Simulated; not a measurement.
**What GeCl2 (model cell, started as rutile) distorts into**

Aim: this structure of GeCl2 (model cell, started as rutile) is to be tested for unstable modes, and one is followed downhill.

Method: DFT r2SCAN, scalar-relativistic, plane waves, PAW.

The structure was built from a prototype and need not be the compound's stable phase.

## Step 1: Starting point

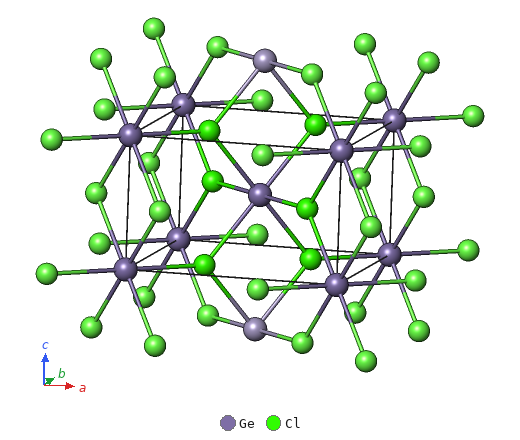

The starting structure, seen slightly off an axis (germanium purple, chlorine green). Some periodic images of atoms are drawn too.

## Step 2: Response at finite wavevector

The cell comes from relaxations at this level that are not shown. The mesh has a single point along some directions, so zone-edge points there are not solved. Linear response on a 1×1×2 q mesh gives force constants as far as a supercell of that size would, and the tensors from the zone-centre run are typed in so that the long-range dipole term is interpolated apart.

input.yaml

```yaml
crystal:
  lattice:
    - [6.3207850091, 0.0, 0.0]
    - [0.0, 6.3207850091, 0.0]
    - [0.0, 0.0, 3.9452370847]
  atoms:
    - { symbol: Ge, position: [0.0, 0.0, 0.0] }
    - { symbol: Ge, position: [0.5, 0.5, 0.5] }
    - { symbol: Cl, position: [0.2986439101, 0.2986439101, 0.0] }
    - { symbol: Cl, position: [0.7013560899, 0.7013560899, 0.0] }
    - { symbol: Cl, position: [0.7986439101, 0.2013560899, 0.5] }
    - { symbol: Cl, position: [0.2013560899, 0.7986439101, 0.5] }
kpoints:
  mp_grid: { grid: [4, 4, 8] }
hamiltonian:
  xc: r2scan
scf:
  occupations: { method: fixed }
output:
  eigenvalues: true
phonons:
  method: dfpt
  qmesh: [1, 1, 2]
  temperatures: { t_max: 1000, t_step: 50 }
  qpath:
    path:
      - [[0.0, 0.0, 0.0], [0.0, 0.5, 0.0], [0.5, 0.5, 0.0], [0.0, 0.0, 0.0], [0.0, 0.0, 0.5], [0.0, 0.5, 0.5], [0.5, 0.5, 0.5], [0.0, 0.0, 0.5]]
      - [[0.0, 0.5, 0.0], [0.0, 0.5, 0.5]]
      - [[0.5, 0.5, 0.0], [0.5, 0.5, 0.5]]
    npoints: 10
  non_analytic_term:
    high_frequency_dielectric_tensor: [[5.5075, 0.0, 0.0], [0.0, 5.5075, 0.0], [0.0, 0.0, 5.1782]]
    born_effective_charges:
      - { species: Ge, tensor: [[4.0385, 0.7144, 0.0], [0.7144, 4.0385, 0.0], [0.0, 0.0, 4.1972]] }
      - { species: Ge, tensor: [[4.0385, -0.7144, 0.0], [-0.7144, 4.0385, 0.0], [0.0, 0.0, 4.1972]] }
      - { species: Cl, tensor: [[-2.0193, -1.7481, 0.0], [-1.7481, -2.0193, 0.0], [0.0, 0.0, -2.0986]] }
      - { species: Cl, tensor: [[-2.0193, -1.7481, 0.0], [-1.7481, -2.0193, 0.0], [0.0, 0.0, -2.0986]] }
      - { species: Cl, tensor: [[-2.0193, 1.7481, 0.0], [1.7481, -2.0193, 0.0], [0.0, 0.0, -2.0986]] }
      - { species: Cl, tensor: [[-2.0193, 1.7481, 0.0], [1.7481, -2.0193, 0.0], [0.0, 0.0, -2.0986]] }
    source: "zone-centre run at this cell"
```

Command:

```sh
$ dft run input.yaml --threads 8 --pin off --max-ram 14336MiB --backend cpu --events-out ev --progress --plain --runs-dir out
```

Numbers of over 12 decimals in the logs are rounded to 6 here.

Output:

```text
Warning: phonons: the dynamical matrix that this run interpolates holds no multipole term above the dipole-dipole one, and a site of this crystal is no centre of inversion, so its interpolated transverse optical and acoustic branches and sound speeds can stay off near Gamma, and the density of states and the thermodynamics with them. What a run solves at a wave vector of phonons.qpoints, Gamma apart, where the deck admits one, is free of this, and under fd what a larger phonons.supercell samples
Engine: dft, aarch64-unknown-linux-gnu
Pseudopotentials: kind: paw
Pseudopotential: Ge, paw, valence charge 14, recommended cutoff 500 eV (meta_gga), Ge.paw
Pseudopotential: Cl, paw, valence charge 7, recommended cutoff 500 eV (meta_gga), Cl.paw
Functional definition: r2SCAN
  parameter k0 = 0.174
  parameter k1 = 0.065
  parameter a1 = 4.9479
  exchange = r2scan_x(k0 = k0, k1 = k1, a1 = a1)
  correlation = r2scan_c
Crystal: 6 atoms, lattice volume = 157.621 Å³
Basis set: ecut = 500 eV, 4059 PW (Γ), exchange–correlation on 240×240×150 points (125 copies of the dense FFT grid, shifted against one another)
Bands: 34, of which v1, the nominal top of the filled ones, is band 28 counted from 1 (27 counted from 0)
Symmetry: 16 space group operations
k-points: 68 of 128 (irreducible under 1 space group operation, time reversal used)
Non-local potential: Ge, projectors of the file, l = 0: 2, l = 1: 2, l = 2: 3, l = 3: 1
Non-local potential: Cl, projectors of the file, l = 0: 2, l = 1: 2, l = 2: 2
PAW form: soft (Blöchl's): semilocal exchange-correlation on the pseudo side does not see the compensation charge
PAW frozen core: Ge, regenerated for the run's functional (the file was generated under x = pbe(κ = 0.804, μ = 0.219515), c = pbe(β = 0.066725))
PAW frozen core: Cl, regenerated for the run's functional (the file was generated under x = pbe(κ = 0.804, μ = 0.219515), c = pbe(β = 0.066725))
PAW one-centre angular grid: Ge, 590 points (default); XC on 160 Gauss nodes
PAW one-centre angular grid: Cl, 302 points (default); XC on 160 Gauss nodes
Initial density: superposition of atomic densities (neutral atoms: chi_scale 0, normalization atom), corrected by the library's trained network
Initial wavefunctions: pseudopotential atomic-orbital guess
Functional: x = r2scan, c = r2scan; τ floored in thin density (d = 2e-4 eV/Å³)
SCF iter   1: F=—  HF=-12944.699734 eV  |F-HF|=—  |Δ(HF+E_count)|=         —  Δρ=4.69e-3  dr2=1.73e-2  dr2_τ=7.53e-3  ethr=1.77e-3  ⟨swp⟩=5.0  Hψ=8247  notcnv=0  defer=263
preconditioner: auto → Resta (q_TF=auto, 2.296 Å⁻¹)  ε∞=3.9  [insulator: Δε(μ)=2.165 eV  Ē_g=10.417 eV  n_scr=38 (ndim 8)  ℏωp=17.7 eV  f_vac=0.105  ε∞_Penn≈3.9]
SCF iter   2: F=—  HF=-12944.716385 eV  |F-HF|=—  |Δ(HF+E_count)|=   1.67e-2  Δρ=2.30e-3  dr2=6.37e-3  dr2_τ=1.29e-4  ethr=3.09e-5  ⟨swp⟩=2.0  Hψ=4904  notcnv=0  defer=266
SCF iter   3: F=—  HF=-12944.716246 eV  |F-HF|=—  |Δ(HF+E_count)|=   1.40e-4  Δρ=1.01e-3  dr2=1.31e-3  dr2_τ=2.81e-5  ethr=1.14e-5  ⟨swp⟩=2.3  Hψ=2703  notcnv=0  defer=270
SCF iter   4: F=—  HF=-12944.716270 eV  |F-HF|=—  |Δ(HF+E_count)|=   2.39e-5  Δρ=1.27e-4  dr2=1.60e-5  dr2_τ=1.01e-6  ethr=2.34e-6  ⟨swp⟩=2.0  Hψ=3286  notcnv=0  defer=270
SCF iter   5: F=—  HF=-12944.716282 eV  |F-HF|=—  |Δ(HF+E_count)|=   1.30e-5  Δρ=3.16e-5  dr2=2.93e-6  dr2_τ=3.71e-7  ethr=2.86e-8  ⟨swp⟩=2.0  Hψ=3420  notcnv=0  defer=116
SCF iter   6: F=—  HF=-12944.716356 eV  |F-HF|=—  |Δ(HF+E_count)|=   7.38e-5  Δρ=8.22e-6  dr2=2.28e-7  dr2_τ=2.92e-9  ethr=5.24e-9  ⟨swp⟩=2.0  Hψ=3149  notcnv=0  defer=116
SCF iter   7: F=—  HF=-12944.716356 eV  |F-HF|=—  |Δ(HF+E_count)|=   1.53e-7  Δρ=2.39e-6  dr2=1.45e-8  dr2_τ=3.23e-10  ethr=4.08e-10  ⟨swp⟩=2.0  Hψ=4100  notcnv=0  defer=116
SCF iter   8: F=—  HF=-12944.716356 eV  |F-HF|=—  |Δ(HF+E_count)|=   1.43e-8  Δρ=4.52e-7  dr2=3.51e-10  dr2_τ=1.30e-11  ethr=2.59e-11  ⟨swp⟩=2.0  Hψ=4100  notcnv=0  defer=116
SCF iter   9: F=—  HF=-12944.716356 eV  |F-HF|=—  |Δ(HF+E_count)|=  6.15e-10  Δρ=8.68e-8  dr2=1.53e-11  dr2_τ=8.31e-13  ethr=1.00e-12  ⟨swp⟩=2.0  Hψ=4100  notcnv=0  defer=116
SCF iter  10: F=-12944.716356 eV  HF=-12944.716356 eV  |F-HF|=0.00e0  |Δ(HF+E_count)|=  1.82e-11  Δρ=1.78e-8  dr2=6.40e-13  dr2_τ=2.72e-14  ethr=1.00e-12  ⟨swp⟩=11.5  Hψ=12102  notcnv=0
SCF 1 converged in 10 iterations: F = -12944.716356 eV  dr2 = 6.40e-13
  greatest PAW one-centre occupation: 0.998 electrons in one spin orbital (limit 2), on the Ge atom at site 0 (counted from 0), in its partial waves of l = 2
DFPT response loops at Γ: preconditioner auto → Resta (q_TF=auto, 2.296 Å⁻¹)  ε∞=5.2 (no band partly filled); β = 1.00, the filter's whole step (`scf.mixing.beta` (0.50) is not read by the response loops at its default; to damp them type it under 1.00, their step now; it binds the ground state too); Broyden in place of MSR1
NSCF: frozen V_eff on 30 k-points
NSCF: frozen V_eff on 100 k-points
DFPT response loops at q = (0, 0, -0.5) (fractional): mixed as the last ones told, above
SCF converged after 10 iterations
Free energy (F): -12944.716356 eV
Harris-Foulkes:  -12944.716356 eV  (|F-HF|=0.00e0)
Internal energy: -12944.716356 eV  (E = F + TS)
E sigma→0 (E₀):  -12944.716356 eV
Fermi energy:    3.298500 eV
--- Per-component energies (eV) ---
  E_band       = -545.813616
  E_kinetic    = 855.329851
  E_local      = -6642.206700  (includes V_loc(G=0)·N_el)
  E_nonlocal   = 937.986384
  E_hartree    = 2768.162021
  E_xc         = -551.045601
  E_vxc        = -669.939449  (∫ρ·V_xc dr)
  E_paw        = -6716.527123  (= ΣΔE_a)
  E_vpaw       = -599.493011  (= ΣTr[D̂ρ^β])
  E_aug_tail   = 0.000175  (compensation charges beyond the density's cutoff)
  E_vtau       = 36.185113  (kinetic-family band-sum trace: ∫τ·v_τ [+ j·A + Jᵃ·Aᵃ] dr)
  E_ewald      = -3593.698206
  E_core_change = -2.717159  (= ΣΔE_core)
  E_smearing   = -0.000000  (= −TS)
  E_closure    = -0.000000  (closes the sum)
  Σ components = -12944.716356   (vs F -12944.716356, Δ=0.00e0)
--- Band table (eV; the first three rows and the last of 68) ---
  k-point 0: bands = [... 24 lower, 1.2201, 1.2201, 1.6245, 3.1542, 5.6757, 5.6757, 6.3360, 8.2225, ... 2 higher]
  k-point 1: bands = [... 24 lower, 1.2006, 1.2006, 1.5628, 3.2864, 6.0615, 6.0615, 6.3477, 8.2420, ... 2 higher]
  k-point 2: bands = [... 24 lower, 1.0870, 1.3776, 1.5784, 3.2985, 6.5984, 6.8032, 6.8032, 8.2779, ... 2 higher]
  k-point 67: bands = [... 24 lower, 1.0435, 1.0435, 1.7832, 1.7832, 7.4029, 7.4029, 7.6137, 7.6137, ... 2 higher]
--- Phonons (Γ-DFPT): 4 representative perturbations + reference, on 68 of 128 k-points (Σ response iterations 29) ---
  k mesh reduced under 1 symmetry operation, with k and −k counted as one. Each operation leaves every solved perturbation unchanged. A smaller set is not considered because the functional reads the kinetic-energy density
  ASR residual: 1.314e-4 → 0.000e0 eV/Å²; symmetrization residual: 2.435e-5 eV/Å²
  ASR residual per site (eV/Å²): 1.31e-4 1.31e-4 1.38e-5 1.38e-5 1.38e-5 1.38e-5
  Γ frequencies (cm⁻¹): -100.87 -100.87 -98.53 -19.14 0.00 0.00 0.00 16.50 70.51 77.90 77.90 106.97 150.37 150.37 177.68 177.68 199.12 246.93
--- Phonons (arbitrary-q DFPT): 2 irreducible q on the 1×1×2 mesh ---
  q = [0.0000, 0.0000, 0.0000] (star 1, of the zone-centre solve; hermiticity 1.33e-5, symmetrization 3.36e-8): -100.87 -100.87 -98.53 -19.14 0.00 0.00 0.00 16.50 70.51 77.90 77.90 106.97 150.37 150.37 177.68 177.68 199.12 246.93
  q = [0.0000, 0.0000, -0.5000] (star 1, 4 solved perturbations in 170 linear systems a pass and spin channel, the states on 50 of 128 k-point pairs; hermiticity 1.68e-6, symmetrization 1.70e-12): -104.71 -104.71 64.15 64.15 76.17 76.17 79.47 79.47 84.11 84.11 123.56 123.56 136.92 136.92 141.84 141.84 209.56 209.56
  sum rule: each row above includes the acoustic sum rule's correction from the zone centre's row sums; it moved no ω² by more than (0.73 cm⁻¹)²
  mesh force constants: q→R imaginary residual 0.00e0; ASR residual 1.314e-4 → 0.000e0 eV/Å²; symmetrization residual 1.998e-15 eV/Å²
  interpolated dispersion: 94 rows × 18 modes
  density of states and harmonic sums: on the 10×10×16 q-mesh, interpolated from the force constants of a 1×1×2 supercell (with the dipole–dipole term of supplied tensors)
  largest difference from the sums on the solved wave vectors: F 4.05e-1 eV, S 5.71e-4 and C_V 1.65e-4 eV/K
  zero-point energy: 0.110428 eV/cell   skipped modes (ω ≤ 0): 501, of them read as no rigid motion or as one in doubt: 498 (2.582e0 modes/cell left out, lowest -104.71 cm⁻¹)   left out of the sums: 1.44e-1 of the cell's modes: C_V's classical limit lies that fraction below 3 k_B per atom; for a crystal, a wire or a layer, F and S can be off by more, and a phonons.interpolated_qmesh denser along its periods is the remedy for the sampling
```

It took 4.8 min on 8 threads of Arm Neoverse N1, shared host; peak memory 3.6 GiB; 37 min of CPU time.

In the SCF lines HF is the Harris–Foulkes energy and dr2 the Hartree energy of the density residual, in eV; the loop may stop once dr2 is under the threshold and the program's other checks hold. Hψ counts applications of the Hamiltonian.

This step gave:

```
gap on the k-mesh                                             : 2.197 eV
volume per atom                                               : 26.27 Å³
sum-rule residual before enforcement                          : 1.31e-4 eV/Å²
point group                                                   : 4/mmm
highest optical mode at the zone centre (no LO-TO term)       : 246.9 cm⁻¹
lowest optical zone-centre mode                               : -100.9 cm⁻¹
lowest mode on the q mesh (acoustic modes at Γ apart)         : -104.7 cm⁻¹
highest frequency at a solved wavevector (no LO-TO term at Γ) : 246.9 cm⁻¹
```

Frequencies (cm⁻¹) solved at each irreducible wavevector; negative means imaginary. Frequencies by wavevector, by row:

```csv
q in reciprocal lattice units,star,mode 1,mode 2,mode 3,mode 4,mode 16,mode 17,mode 18
0 0 0,1,-100.9,-100.9,-98.5,-19.1,177.7,199.1,246.9
0 0 -0.5,1,-104.7,-104.7,64.2,64.2,141.8,209.6,209.6
```

Symmetry leaves 2 wavevectors to solve. The lowest mode among them, the acoustic zeros apart, lies at q = (0, 0, -0.5) and is imaginary, 104.7i cm⁻¹, so the energy falls along it.

## Step 3: The mode frozen in, largest atomic shift 0 Å

The mode followed lies at Γ with frequency 100.9i cm⁻¹ and is 2-fold degenerate, one of the unstable modes though not the softest. At small amplitude the distorted cell has space group no. 31 by a symmetry search on the positions. The undistorted cell that holds it gives the zero of energy on the same k mesh.

input.yaml, the sections that differ from step 2:

```yaml
scf:
  occupations: { method: gaussian, width: 0.02 }
output:
  forces: true
  stress: true
  eigenvalues: true
# crystal, kpoints, hamiltonian: as in step 2
# phonons: removed
```

Output:

```text
[...]
Crystal: 6 atoms, lattice volume = 157.621 Å³
Basis set: ecut = 500 eV, 4059 PW (Γ), exchange–correlation on 192×192×120 points (64 copies of the dense FFT grid, shifted against one another)
Bands: 34, of which v1, the nominal top of the filled ones, is band 28 counted from 1 (27 counted from 0)
Symmetry: 16 space group operations
[...]
k-points: 30 of 128
[...]
k-point 0: bands = [... 24 lower, 1.2201, 1.2201, 1.6245, 3.1542, 5.6757, 5.6757, 6.3360, 8.2225, ... 1 higher]
  k-point 1: bands = [... 24 lower, 1.2006, 1.2006, 1.5628, 3.2864, 6.0615, 6.0615, 6.3477, 8.2420, ... 1 higher]
  k-point 2: bands = [... 24 lower, 1.0870, 1.3777, 1.5784, 3.2985, 6.5984, 6.8032, 6.8032, 8.2779, ... 1 higher]
  k-point 29: bands = [... 24 lower, 1.0435, 1.0435, 1.7833, 1.7833, 7.4029, 7.4029, 7.6137, 7.6137, ... 1 higher]
[key lines of the parts left out:]
SCF converged after 7 iterations
Free energy (F): -12944.716357 eV
Fermi energy:    4.396804 eV
P = ⅓ Tr σ = 0.0017 GPa (0.017 kbar)
```

Run time: 4.6 s. Hardware: 8 threads; peak memory 0.99 GiB.

This step gave:

```
pressure                         : 0.001656 GPa
energy from the undistorted cell : 0 meV/atom
```

At this level the gap is 2.20 eV on the k-mesh of the self-consistent run, which can miss the band edges.

## Step 4: The mode frozen in, largest atomic shift 0.14 Å

The atoms are moved along the unstable eigenvector, the largest shift by 0.14 Å, with the cell fixed.

input.yaml

```yaml
crystal:
  lattice:
    - [6.3207850091, 0.0, 0.0]
    - [0.0, 6.3207850091, 0.0]
    - [0.0, 0.0, 3.9452370847]
  atoms:
    - { symbol: Ge, position: [-0.0135686318, -0.0089553711, 0.0] }
    - { symbol: Ge, position: [0.4864313682, 0.5089553711, 0.5] }
    - { symbol: Cl, position: [0.3125436241, 0.3158886974, 0.0] }
    - { symbol: Cl, position: [0.715255804, 0.7186008772, 0.0] }
    - { symbol: Cl, position: [0.8125436241, 0.1841113026, 0.5] }
    - { symbol: Cl, position: [0.215255804, 0.7813991228, 0.5] }
kpoints:
  mp_grid: { grid: [4, 4, 8] }
hamiltonian:
  xc: r2scan
scf:
  occupations: { method: gaussian, width: 0.02 }
output:
  forces: true
  stress: true
  eigenvalues: true
  write_density: true
  write_potential: true
  elf: true
  volumetric_format: npy
```

Output:

```text
[...]
Crystal: 6 atoms, lattice volume = 157.621 Å³
Basis set: ecut = 500 eV, 4059 PW (Γ), exchange–correlation on 192×192×120 points (64 copies of the dense FFT grid, shifted against one another)
Bands: 34, of which v1, the nominal top of the filled ones, is band 28 counted from 1 (27 counted from 0)
Symmetry: 4 space group operations
[...]
k-point 0: bands = [... 24 lower, 1.1657, 1.2116, 1.5496, 3.1692, 5.6894, 5.7191, 6.4496, 8.4820, ... 2 higher]
  k-point 1: bands = [... 24 lower, 1.1501, 1.3799, 1.5039, 3.3032, 6.0284, 6.1175, 6.5098, 8.4398, ... 2 higher]
  k-point 2: bands = [... 24 lower, 1.0367, 1.3285, 1.7202, 3.3231, 6.5987, 6.9344, 6.9811, 8.3555, ... 2 higher]
  k-point 44: bands = [... 24 lower, 1.0303, 1.0303, 1.8361, 1.8361, 7.5652, 7.5652, 7.7122, 7.7122, ... 2 higher]
[key lines of the parts left out:]
SCF converged after 7 iterations
Free energy (F): -12944.765398 eV
Fermi energy:    4.506277 eV
P = ⅓ Tr σ = 1.1540 GPa (11.540 kbar)
```

The job ended after 12 s (8 threads; peak memory 0.92 GiB).

Numbers from this step:

```
pressure                         : 1.154 GPa
gap on the k-mesh                : 2.366 eV
energy from the undistorted cell : -8.174 meV/atom
```

The energy, extrapolated to zero smearing, is -8.17 meV/atom against the undistorted cell.

The run ends at a pressure of 1.15 GPa, with forces up to 0.086 eV/Å.

## Step 5: Energy along the mode, all amplitudes (two of the runs are shown above)

An imaginary frequency means negative curvature, so the energy should fall and then rise again as anharmonic terms take over.

Numbers from this step:

```yaml
depth_at_the_lowest_point_sampled: 8.174 meV/atom
largest_atomic_shift_at_that_point: 0.14 Å
```

Table of energy from the parent by largest atomic shift:

```csv
largest atomic shift (Å),energy from the parent (meV/atom)
0.000,0
0.040,-1.06
0.080,-3.83
0.140,-8.17
0.220,-1.46
0.320,71.5
```

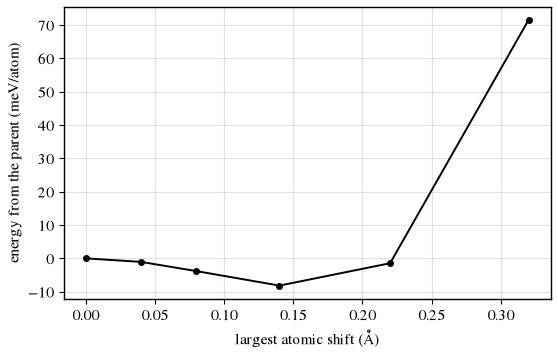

Energy from the parent against largest atomic shift.

Displacement at unit largest shift by atom:

```csv
atom,x (Å),y (Å),z (Å),size
Ge1,-0.61,-0.40,0.00,0.73
Ge2,-0.61,0.40,0.00,0.73
Cl3,0.63,0.78,0.00,1.00
Cl4,0.63,0.78,0.00,1.00
Cl5,0.63,-0.78,0.00,1.00
Cl6,0.63,-0.78,0.00,1.00
```

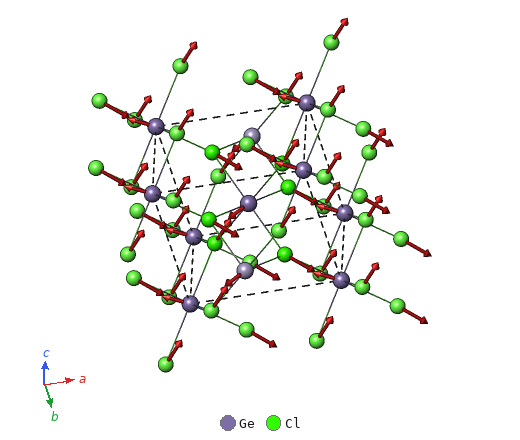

Displacement at unit largest shift as arrows, the longest 1.00 Å. Some periodic images of atoms are drawn too.

The lowest of the steps tried is at 0.14 Å, 8.17 meV/atom below the parent; the bottom of the well need not coincide with a step.

(Continued in part 2 of 3.)

[Logs are printed without paths, hosts, clocks, repeated set-up lines and the standing remarks that a program may print on its own settings, such as how far it seeks lower states.]

[Hosts, paths, dates, database ids (printed as entryN), source tags and the programs' standing remarks are cut or masked in the printed files.]
